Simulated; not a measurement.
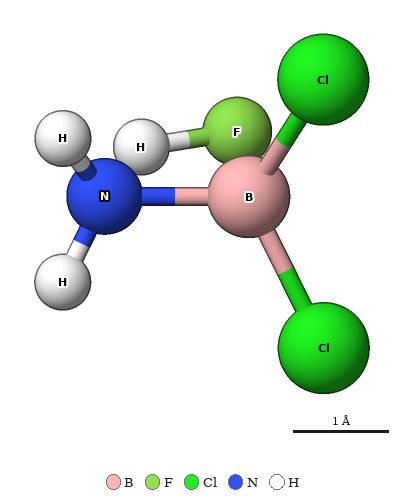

*The starting structure (ball-and-stick view, seen at a tilt).*

Bond lengths as drawn: B–Cl 1.79 Å, B–N 1.52 Å, F–H 1.09 Å and H–N 1.00 Å.

Molecular dynamics of BNH$_{3}$Cl$_{2}$F (part 1 of 3)

System: BNH$_{3}$Cl$_{2}$F.
Method: RHF/def2-SVP.

It belongs to a series of runs on one base structure; here: dynamics from the highest image of the converged band.

The input:
```yaml
crystal:
  periodic: [false, false, false]
  atoms:
    - { symbol: B, position_ang: [0.019625, -0.435207, -0.022448] }
    - { symbol: F, position_ang: [-0.21007, 0.240865, 1.532737] }
    - { symbol: Cl, position_ang: [1.554022, 0.241333, -0.652858] }
    - { symbol: Cl, position_ang: [-1.492187, -0.145654, -0.937307] }
    - { symbol: "N", position_ang: [0.124042, -1.766277, 0.695074] }
    - { symbol: H, position_ang: [-0.611443, -2.425044, 0.510042] }
    - { symbol: H, position_ang: [1.020929, -2.216967, 0.654796] }
    - { symbol: H, position_ang: [-0.081317, -0.832548, 1.647961] }
basis:
  gaussian: { orbitals: def2-SVP }
hamiltonian:
  xc: hf
md:
  timestep: 0.5
  n_steps: 200
  ensemble: nve
  temperature: 300.0
  initial_velocities: maxwell_boltzmann
  seed: 2450
```

Launched with:
```bash
dft run input.yaml --threads 1 --pin off --max-ram 2048MiB --backend cpu --events-out ev --progress --plain --runs-dir out
```

The program's output:
```
Engine: dft, aarch64-unknown-linux-gnu
Functional definition: HF
  exchange = exact_x
  correlation = 0
981 factors; integrals over basis functions are off by at most 3.1e-4 eV
mean field evaluation 1: about -29902.4555 eV, gradient 3.2e1 eV
mean field evaluation 2: about -29902.6078 eV, gradient 3.2e1 eV
mean field evaluation 4: about -29904.9857 eV, gradient 2.8e0 eV
mean field evaluation 8: about -29905.0204 eV, gradient 6.0e-2 eV
mean field -29905.02040381 eV, -1098.9892294892 hartree, gradient 2.9e-5 eV, S^2 0.000000; 0 other end points of the search recorded, 0 dependent functions left out
the calculation of the forces begins
reference -29905.02040381 eV, -1098.9892294892 hartree; 29, 29 occupied and 64, 64 virtual orbitals, 981 factors
md step     0: t =     0.00 fs  T =   300.0 K  F+E_penalty+E_count = -29905.02040381 eV  E_kin = 0.232668 eV  conserved = -29904.78773581 eV  (34 SCF iters)
these checks for a lower state are left out or cut short: starts, cluster_reference, orbital_swaps, neighbouring_geometries, increment
981 factors; integrals over basis functions are off by at most 3.1e-4 eV
mean field evaluation 16: about -29905.0174 eV, gradient 1.2e-3 eV
mean field -29905.01740158 eV, -1098.9891191592 hartree, gradient 8.4e-5 eV, S^2 0.000000; 0 other end points of the search recorded, 0 dependent functions left out
the calculation of the forces begins
reference -29905.01740158 eV, -1098.9891191592 hartree; 29, 29 occupied and 64, 64 virtual orbitals, 981 factors
md step     1: t =     0.50 fs  T =   296.2 K  F+E_penalty+E_count = -29905.01740158 eV  E_kin = 0.229683 eV  conserved = -29904.78771809 eV  (35 SCF iters)
[... from here on the SCF iterations and repeated set-up lines of each step are left out, up to the last step ...]
md step     2: t =     1.00 fs  T =   285.7 K  F+E_penalty+E_count = -29905.00921952 eV  E_kin = 0.221587 eV  conserved = -29904.78763256 eV  (35 SCF iters)
md step     3: t =     1.50 fs  T =   270.5 K  F+E_penalty+E_count = -29904.99727246 eV  E_kin = 0.209763 eV  conserved = -29904.78750966 eV  (34 SCF iters)
md step     4: t =     2.00 fs  T =   252.9 K  F+E_penalty+E_count = -29904.98355175 eV  E_kin = 0.196165 eV  conserved = -29904.78738676 eV  (34 SCF iters)
md step     5: t =     2.50 fs  T =   235.6 K  F+E_penalty+E_count = -29904.97003649 eV  E_kin = 0.182743 eV  conserved = -29904.78729368 eV  (37 SCF iters)
md step     6: t =     3.00 fs  T =   220.5 K  F+E_penalty+E_count = -29904.95822229 eV  E_kin = 0.170979 eV  conserved = -29904.78724324 eV  (37 SCF iters)
md step     7: t =     3.50 fs  T =   208.5 K  F+E_penalty+E_count = -29904.94892150 eV  E_kin = 0.161693 eV  conserved = -29904.78722815 eV  (38 SCF iters)
md step     8: t =     4.00 fs  T =   200.1 K  F+E_penalty+E_count = -29904.94238966 eV  E_kin = 0.155168 eV  conserved = -29904.78722200 eV  (38 SCF iters)
md step     9: t =     4.50 fs  T =   195.4 K  F+E_penalty+E_count = -29904.93874116 eV  E_kin = 0.151551 eV  conserved = -29904.78719018 eV  (38 SCF iters)
md step    10: t =     5.00 fs  T =   195.2 K  F+E_penalty+E_count = -29904.93850436 eV  E_kin = 0.151402 eV  conserved = -29904.78710242 eV  (38 SCF iters)
md step    11: t =     5.50 fs  T =   201.3 K  F+E_penalty+E_count = -29904.94309651 eV  E_kin = 0.156147 eV  conserved = -29904.78694964 eV  (38 SCF iters)
md step    12: t =     6.00 fs  T =   216.9 K  F+E_penalty+E_count = -29904.95496554 eV  E_kin = 0.168210 eV  conserved = -29904.78675559 eV  (38 SCF iters)
md step    13: t =     6.50 fs  T =   245.8 K  F+E_penalty+E_count = -29904.97723778 eV  E_kin = 0.190663 eV  conserved = -29904.78657444 eV  (38 SCF iters)
md step    14: t =     7.00 fs  T =   292.0 K  F+E_penalty+E_count = -29905.01291419 eV  E_kin = 0.226437 eV  conserved = -29904.78647755 eV  (38 SCF iters)
md step    15: t =     7.50 fs  T =   357.5 K  F+E_penalty+E_count = -29905.06383944 eV  E_kin = 0.277301 eV  conserved = -29904.78653891 eV  (38 SCF iters)
md step    16: t =     8.00 fs  T =   442.1 K  F+E_penalty+E_count = -29905.12968049 eV  E_kin = 0.342848 eV  conserved = -29904.78683202 eV  (38 SCF iters)
md step    17: t =     8.50 fs  T =   541.0 K  F+E_penalty+E_count = -29905.20699601 eV  E_kin = 0.419573 eV  conserved = -29904.78742279 eV  (38 SCF iters)
md step    18: t =     9.00 fs  T =   645.0 K  F+E_penalty+E_count = -29905.28854429 eV  E_kin = 0.500238 eV  conserved = -29904.78830642 eV  (59 SCF iters)
md step    19: t =     9.50 fs  T =   740.8 K  F+E_penalty+E_count = -29905.36376160 eV  E_kin = 0.574517 eV  conserved = -29904.78924467 eV  (37 SCF iters)
md step    20: t =    10.00 fs  T =   816.1 K  F+E_penalty+E_count = -29905.42258052 eV  E_kin = 0.632956 eV  conserved = -29904.78962403 eV  (37 SCF iters)
md step    21: t =    10.50 fs  T =   870.7 K  F+E_penalty+E_count = -29905.46403448 eV  E_kin = 0.675285 eV  conserved = -29904.78874960 eV  (36 SCF iters)
md step    22: t =    11.00 fs  T =   925.6 K  F+E_penalty+E_count = -29905.50468862 eV  E_kin = 0.717822 eV  conserved = -29904.78686629 eV  (37 SCF iters)
md step    23: t =    11.50 fs  T =  1015.1 K  F+E_penalty+E_count = -29905.57309696 eV  E_kin = 0.787307 eV  conserved = -29904.78578979 eV  (37 SCF iters)
md step    24: t =    12.00 fs  T =  1156.5 K  F+E_penalty+E_count = -29905.68409653 eV  E_kin = 0.896901 eV  conserved = -29904.78719556 eV  (36 SCF iters)
md step    25: t =    12.50 fs  T =  1324.1 K  F+E_penalty+E_count = -29905.81710081 eV  E_kin = 1.026888 eV  conserved = -29904.79021257 eV  (37 SCF iters)
md step    26: t =    13.00 fs  T =  1465.1 K  F+E_penalty+E_count = -29905.92868234 eV  E_kin = 1.136289 eV  conserved = -29904.79239362 eV  (36 SCF iters)
md step    27: t =    13.50 fs  T =  1539.5 K  F+E_penalty+E_count = -29905.98651533 eV  E_kin = 1.194011 eV  conserved = -29904.79250397 eV  (37 SCF iters)
md step    28: t =    14.00 fs  T =  1543.2 K  F+E_penalty+E_count = -29905.98791698 eV  E_kin = 1.196846 eV  conserved = -29904.79107108 eV  (37 SCF iters)
md step    29: t =    14.50 fs  T =  1501.5 K  F+E_penalty+E_count = -29905.95367768 eV  E_kin = 1.164508 eV  conserved = -29904.78916939 eV  (36 SCF iters)
md step    30: t =    15.00 fs  T =  1450.8 K  F+E_penalty+E_count = -29905.91273138 eV  E_kin = 1.125191 eV  conserved = -29904.78754081 eV  (37 SCF iters)
md step    31: t =    15.50 fs  T =  1423.7 K  F+E_penalty+E_count = -29905.89067228 eV  E_kin = 1.104194 eV  conserved = -29904.78647837 eV  (36 SCF iters)
md step    32: t =    16.00 fs  T =  1442.4 K  F+E_penalty+E_count = -29905.90469661 eV  E_kin = 1.118681 eV  conserved = -29904.78601524 eV  (36 SCF iters)
md step    33: t =    16.50 fs  T =  1517.0 K  F+E_penalty+E_count = -29905.96261439 eV  E_kin = 1.176509 eV  conserved = -29904.78610556 eV  (36 SCF iters)
md step    34: t =    17.00 fs  T =  1646.0 K  F+E_penalty+E_count = -29906.06331567 eV  E_kin = 1.276594 eV  conserved = -29904.78672196 eV  (36 SCF iters)
md step    35: t =    17.50 fs  T =  1817.2 K  F+E_penalty+E_count = -29906.19719675 eV  E_kin = 1.409318 eV  conserved = -29904.78787835 eV  (37 SCF iters)
md step    36: t =    18.00 fs  T =  2007.1 K  F+E_penalty+E_count = -29906.34621675 eV  E_kin = 1.556643 eV  conserved = -29904.78957425 eV  (36 SCF iters)
md step    37: t =    18.50 fs  T =  2182.8 K  F+E_penalty+E_count = -29906.48449708 eV  E_kin = 1.692864 eV  conserved = -29904.79163349 eV  (37 SCF iters)
md step    38: t =    19.00 fs  T =  2306.0 K  F+E_penalty+E_count = -29906.58192090 eV  E_kin = 1.788471 eV  conserved = -29904.79345028 eV  (37 SCF iters)
md step    39: t =    19.50 fs  T =  2347.1 K  F+E_penalty+E_count = -29906.61421736 eV  E_kin = 1.820332 eV  conserved = -29904.79388543 eV  (36 SCF iters)
md step    40: t =    20.00 fs  T =  2305.4 K  F+E_penalty+E_count = -29906.57992966 eV  E_kin = 1.787975 eV  conserved = -29904.79195465 eV  (36 SCF iters)
md step    41: t =    20.50 fs  T =  2223.2 K  F+E_penalty+E_count = -29906.51273861 eV  E_kin = 1.724196 eV  conserved = -29904.78854280 eV  (36 SCF iters)
md step    42: t =    21.00 fs  T =  2164.5 K  F+E_penalty+E_count = -29906.46560112 eV  E_kin = 1.678731 eV  conserved = -29904.78686997 eV  (36 SCF iters)
md step    43: t =    21.50 fs  T =  2159.9 K  F+E_penalty+E_count = -29906.46419673 eV  E_kin = 1.675156 eV  conserved = -29904.78904023 eV  (36 SCF iters)
md step    44: t =    22.00 fs  T =  2172.6 K  F+E_penalty+E_count = -29906.47799468 eV  E_kin = 1.684997 eV  conserved = -29904.79299728 eV  (36 SCF iters)
md step    45: t =    22.50 fs  T =  2131.6 K  F+E_penalty+E_count = -29906.44849175 eV  E_kin = 1.653193 eV  conserved = -29904.79529852 eV  (36 SCF iters)
md step    46: t =    23.00 fs  T =  1990.9 K  F+E_penalty+E_count = -29906.33883541 eV  E_kin = 1.544047 eV  conserved = -29904.79478851 eV  (36 SCF iters)
md step    47: t =    23.50 fs  T =  1755.2 K  F+E_penalty+E_count = -29906.15367358 eV  E_kin = 1.361289 eV  conserved = -29904.79238451 eV  (36 SCF iters)
md step    48: t =    24.00 fs  T =  1468.1 K  F+E_penalty+E_count = -29905.92795196 eV  E_kin = 1.138580 eV  conserved = -29904.78937236 eV  (36 SCF iters)
md step    49: t =    24.50 fs  T =  1187.7 K  F+E_penalty+E_count = -29905.70776347 eV  E_kin = 0.921132 eV  conserved = -29904.78663100 eV  (36 SCF iters)
md step    50: t =    25.00 fs  T =   968.8 K  F+E_penalty+E_count = -29905.53604342 eV  E_kin = 0.751391 eV  conserved = -29904.78465269 eV  (36 SCF iters)
md step    51: t =    25.50 fs  T =   851.5 K  F+E_penalty+E_count = -29905.44411154 eV  E_kin = 0.660402 eV  conserved = -29904.78370924 eV  (59 SCF iters)
md step    52: t =    26.00 fs  T =   854.9 K  F+E_penalty+E_count = -29905.44697612 eV  E_kin = 0.663047 eV  conserved = -29904.78392890 eV  (36 SCF iters)
md step    53: t =    26.50 fs  T =   974.6 K  F+E_penalty+E_count = -29905.54119581 eV  E_kin = 0.755889 eV  conserved = -29904.78530663 eV  (36 SCF iters)
md step    54: t =    27.00 fs  T =  1182.9 K  F+E_penalty+E_count = -29905.70509569 eV  E_kin = 0.917417 eV  conserved = -29904.78767911 eV  (36 SCF iters)
md step    55: t =    27.50 fs  T =  1432.7 K  F+E_penalty+E_count = -29905.90177875 eV  E_kin = 1.111148 eV  conserved = -29904.79063103 eV  (37 SCF iters)
md step    56: t =    28.00 fs  T =  1667.3 K  F+E_penalty+E_count = -29906.08642017 eV  E_kin = 1.293121 eV  conserved = -29904.79329921 eV  (37 SCF iters)
md step    57: t =    28.50 fs  T =  1838.8 K  F+E_penalty+E_count = -29906.22040130 eV  E_kin = 1.426092 eV  conserved = -29904.79430893 eV  (36 SCF iters)
md step    58: t =    29.00 fs  T =  1933.2 K  F+E_penalty+E_count = -29906.29186694 eV  E_kin = 1.499312 eV  conserved = -29904.79255542 eV  (37 SCF iters)
md step    59: t =    29.50 fs  T =  1986.3 K  F+E_penalty+E_count = -29906.32958147 eV  E_kin = 1.540504 eV  conserved = -29904.78907750 eV  (36 SCF iters)
md step    60: t =    30.00 fs  T =  2059.3 K  F+E_penalty+E_count = -29906.38455367 eV  E_kin = 1.597140 eV  conserved = -29904.78741355 eV  (36 SCF iters)
md step    61: t =    30.50 fs  T =  2178.5 K  F+E_penalty+E_count = -29906.47918829 eV  E_kin = 1.689553 eV  conserved = -29904.78963555 eV  (36 SCF iters)
md step    62: t =    31.00 fs  T =  2302.5 K  F+E_penalty+E_count = -29906.57908549 eV  E_kin = 1.785743 eV  conserved = -29904.79334264 eV  (36 SCF iters)
md step    63: t =    31.50 fs  T =  2360.9 K  F+E_penalty+E_count = -29906.62613257 eV  E_kin = 1.831024 eV  conserved = -29904.79510829 eV  (36 SCF iters)
md step    64: t =    32.00 fs  T =  2313.1 K  F+E_penalty+E_count = -29906.58818818 eV  E_kin = 1.793982 eV  conserved = -29904.79420594 eV  (37 SCF iters)
md step    65: t =    32.50 fs  T =  2167.7 K  F+E_penalty+E_count = -29906.47306166 eV  E_kin = 1.681150 eV  conserved = -29904.79191143 eV  (37 SCF iters)
md step    66: t =    33.00 fs  T =  1963.0 K  F+E_penalty+E_count = -29906.31199561 eV  E_kin = 1.522446 eV  conserved = -29904.78954953 eV  (37 SCF iters)
md step    67: t =    33.50 fs  T =  1743.2 K  F+E_penalty+E_count = -29906.13974822 eV  E_kin = 1.351991 eV  conserved = -29904.78775748 eV  (37 SCF iters)
md step    68: t =    34.00 fs  T =  1543.6 K  F+E_penalty+E_count = -29905.98378026 eV  E_kin = 1.197126 eV  conserved = -29904.78665410 eV  (37 SCF iters)
md step    69: t =    34.50 fs  T =  1386.4 K  F+E_penalty+E_count = -29905.86137903 eV  E_kin = 1.075211 eV  conserved = -29904.78616776 eV  (37 SCF iters)
md step    70: t =    35.00 fs  T =  1281.5 K  F+E_penalty+E_count = -29905.78013975 eV  E_kin = 0.993898 eV  conserved = -29904.78624179 eV  (38 SCF iters)
md step    71: t =    35.50 fs  T =  1227.2 K  F+E_penalty+E_count = -29905.73867081 eV  E_kin = 0.951785 eV  conserved = -29904.78688613 eV  (37 SCF iters)
md step    72: t =    36.00 fs  T =  1210.2 K  F+E_penalty+E_count = -29905.72668274 eV  E_kin = 0.938585 eV  conserved = -29904.78809809 eV  (37 SCF iters)
md step    73: t =    36.50 fs  T =  1206.8 K  F+E_penalty+E_count = -29905.72564546 eV  E_kin = 0.935977 eV  conserved = -29904.78966878 eV  (37 SCF iters)
md step    74: t =    37.00 fs  T =  1188.7 K  F+E_penalty+E_count = -29905.71288018 eV  E_kin = 0.921944 eV  conserved = -29904.79093631 eV  (37 SCF iters)
md step    75: t =    37.50 fs  T =  1136.6 K  F+E_penalty+E_count = -29905.67232341 eV  E_kin = 0.881534 eV  conserved = -29904.79078900 eV  (37 SCF iters)
md step    76: t =    38.00 fs  T =  1060.0 K  F+E_penalty+E_count = -29905.61065693 eV  E_kin = 0.822128 eV  conserved = -29904.78852928 eV  (38 SCF iters)
md step    77: t =    38.50 fs  T =  1005.3 K  F+E_penalty+E_count = -29905.56511503 eV  E_kin = 0.779669 eV  conserved = -29904.78544604 eV  (39 SCF iters)
md step    78: t =    39.00 fs  T =  1028.4 K  F+E_penalty+E_count = -29905.58217290 eV  E_kin = 0.797575 eV  conserved = -29904.78459829 eV  (39 SCF iters)
md step    79: t =    39.50 fs  T =  1143.1 K  F+E_penalty+E_count = -29905.67381985 eV  E_kin = 0.886544 eV  conserved = -29904.78727557 eV  (37 SCF iters)
md step    80: t =    40.00 fs  T =  1300.8 K  F+E_penalty+E_count = -29905.79999575 eV  E_kin = 1.008868 eV  conserved = -29904.79112761 eV  (38 SCF iters)
md step    81: t =    40.50 fs  T =  1428.7 K  F+E_penalty+E_count = -29905.90133288 eV  E_kin = 1.108029 eV  conserved = -29904.79330428 eV  (37 SCF iters)
md step    82: t =    41.00 fs  T =  1480.0 K  F+E_penalty+E_count = -29905.94105001 eV  E_kin = 1.147843 eV  conserved = -29904.79320688 eV  (38 SCF iters)
md step    83: t =    41.50 fs  T =  1450.3 K  F+E_penalty+E_count = -29905.91661445 eV  E_kin = 1.124821 eV  conserved = -29904.79179344 eV  (37 SCF iters)
md step    84: t =    42.00 fs  T =  1363.3 K  F+E_penalty+E_count = -29905.84740475 eV  E_kin = 1.057334 eV  conserved = -29904.79007082 eV  (38 SCF iters)
md step    85: t =    42.50 fs  T =  1251.9 K  F+E_penalty+E_count = -29905.75949731 eV  E_kin = 0.970941 eV  conserved = -29904.78855600 eV  (38 SCF iters)
md step    86: t =    43.00 fs  T =  1146.9 K  F+E_penalty+E_count = -29905.67686523 eV  E_kin = 0.889454 eV  conserved = -29904.78741110 eV  (39 SCF iters)
md step    87: t =    43.50 fs  T =  1071.9 K  F+E_penalty+E_count = -29905.61801747 eV  E_kin = 0.831336 eV  conserved = -29904.78668121 eV  (39 SCF iters)
md step    88: t =    44.00 fs  T =  1042.3 K  F+E_penalty+E_count = -29905.59478786 eV  E_kin = 0.808361 eV  conserved = -29904.78642712 eV  (37 SCF iters)
md step    89: t =    44.50 fs  T =  1063.1 K  F+E_penalty+E_count = -29905.61124169 eV  E_kin = 0.824496 eV  conserved = -29904.78674587 eV  (37 SCF iters)
md step    90: t =    45.00 fs  T =  1127.8 K  F+E_penalty+E_count = -29905.66234536 eV  E_kin = 0.874643 eV  conserved = -29904.78770280 eV  (39 SCF iters)
md step    91: t =    45.50 fs  T =  1217.5 K  F+E_penalty+E_count = -29905.73342550 eV  E_kin = 0.944244 eV  conserved = -29904.78918134 eV  (37 SCF iters)
```

Timing: the run behind this (8 atoms in its input) took 6.3 min (wall time) on one thread of Arm Neoverse V2, with a peak memory of 0.18 GiB. The host was shared, and the program was a development build.
